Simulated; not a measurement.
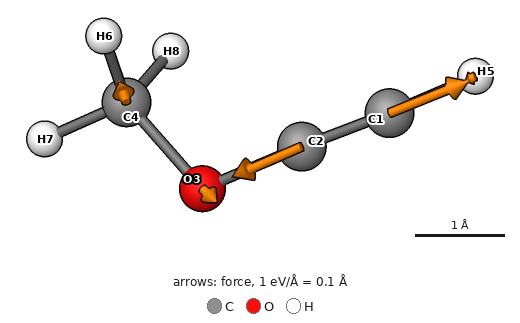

Starting geometry of C₃H₄O (coarse preliminary run) with the computed forces as orange arrows. A ball-and-stick model, seen from a free direction.

The start comes from a force field.

Theory: RKS PBE-D4/def2-SVP.

Input
```yaml
crystal:
  periodic: [false, false, false]
  atoms:
    - {symbol: C, position_ang: [0.317700, 1.548200, -1.272500]}
    - {symbol: C, position_ang: [0.482000, 0.528100, -0.770100]}
    - {symbol: O, position_ang: [0.706000, -0.647500, -0.221200]}
    - {symbol: C, position_ang: [-0.151400, -0.932700, 0.790200]}
    - {symbol: H, position_ang: [0.084900, 2.527200, -1.763100]}
    - {symbol: H, position_ang: [-0.199900, -0.179600, 1.592900]}
    - {symbol: H, position_ang: [0.045700, -1.915200, 1.231700]}
    - {symbol: H, position_ang: [-1.192800, -0.985800, 0.356300]}
basis:
  gaussian: {orbitals: def2-SVP}
hamiltonian: {xc: pbe, dispersion: d4}
relax: {f_tol: 0.03, max_steps: 200}
```

Command:
```bash
dft run in.yaml --threads 2 --pin off --events-out ev --progress --plain --max-ram 32768MiB --backend cpu
```

> Is this structure relaxed? If not, where do the atoms go?

It isn't relaxed: the largest force vector, on C1, is 10.53 eV/Å. The final displacements follow the starting forces only in part (cosine between the two patterns 0.30). The atom that moves furthest after the best rigid fit is H5 (0.12 Å). By element the largest moves are H 0.12 Å, C 0.10 Å, O 0.05 Å. Among the contacts that change: O3–C4 1.356 → 1.440 Å, C1–C2 1.149 → 1.224 Å, C1–H5 1.120 → 1.079 Å, C4–H8 1.129 → 1.110 Å. Among the angles between lasting bonds that change: O3–C4–H7 112.1° → 106.4°, O3–C4–H6 115.3° → 110.6°, H7–C4–H8 106.2° → 109.9°. The energy falls by 12.1 kcal/mol in 4 geometry steps. Largest force component: 9.3 eV/Å at the start, 0.021 eV/Å at the end. The run took about 9 core-seconds on a shared host.
